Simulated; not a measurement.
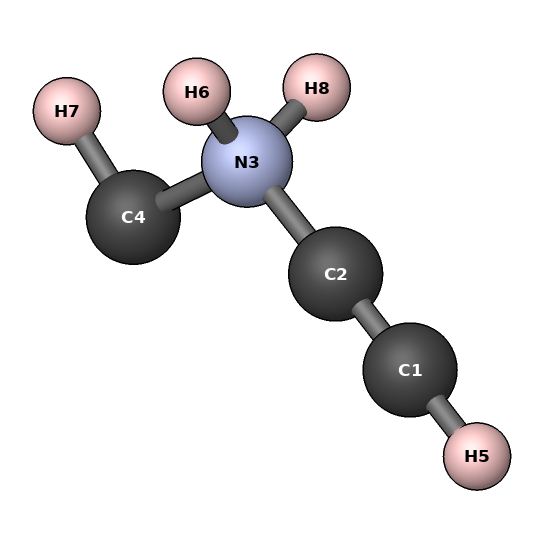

The questions are on Mulliken charges. Charge +1, singlet. The geometry was computed by an optimisation with PBE0-D4/def2-TZVP. No frequency run is at hand to confirm it as a minimum. Properties computed with RKS PBE0-D4/def2-TZVP.

**Which atom carries the highest charge (most positive or least negative)?**

H8 (0.36 e).

**And the lowest?**

C1 (−0.20 e).

List the Mulliken charges.

```json
{"atom": "C1", "value (e)": "−0.20"}
{"atom": "C2", "value (e)": "0.11"}
{"atom": "N3", "value (e)": "−0.09"}
{"atom": "C4", "value (e)": "0.03"}
{"atom": "H5", "value (e)": "0.24"}
{"atom": "H6", "value (e)": "0.35"}
{"atom": "H7", "value (e)": "0.20"}
{"atom": "H8", "value (e)": "0.36"}
```

Mulliken values depend strongly on the basis set and can even reverse the polarity of a bond.

Cost: the PBE0-D4/def2-TZVP run behind this (8 atoms in its input) took 19 s of wall time on 2 threads of Arm Neoverse V2. The command was `dft run in.yaml --threads 2 --pin off --events-out ev --progress --plain --max-ram 4352MiB`. The host was shared, and the program was a development build.
